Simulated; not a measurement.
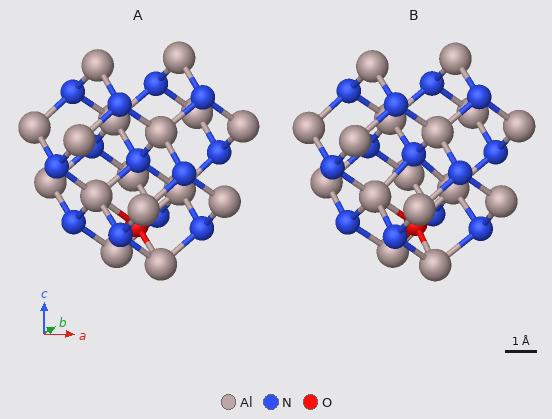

Two geometries of a defect cell of composition Al32N32O, drawn at one scale. One is the start of a relaxation, the other its converged end. A ball-and-stick model of the atoms within 4.2 Å of the atom that moves most (axes of the cell of the calculation (origin shifted)), seen slightly off an axis.

Computed with an electronic-structure code, DFT, PBEsol, PAW, plane waves. Set-up: plane-wave cutoff 420 eV; k-point mesh 1 × 1 × 1; mesh shifted by (0.25, 0.25, 0.25); no spin polarisation; atoms relaxed in a fixed cell; force threshold 0.03 eV/Å; at most 80 steps.

### Which of the two is the end point?

Structure B is the relaxed one. The atoms of the start lie slightly off their symmetric places, so part of the fall in energy undoes that. The atom that moves furthest is an N atom (0.21 Å along +c). Largest moves by element: N 0.21 Å, O 0.10 Å, Al 0.10 Å. The cell doesn't change. Among the contacts that change: Al–N 1.884 → 2.015 Å, Al–O 1.928 → 1.806 Å, Al–N 1.880 → 1.989 Å, Al–N 1.941 → 1.847 Å. Bond angles that change, for instance: Al–N–Al 111.4° → 99.7°, Al–N–Al 106.5° → 117.2°, N–Al–N 107.5° → 116.5°. The energy falls by 2.126 eV per cell of the calculation in 7 geometry steps. The largest force component goes from 3.5 to 0.011 eV/Å. Cost: 39 s on 7 threads of Arm Neoverse-V2, peak memory 1.2 GiB.
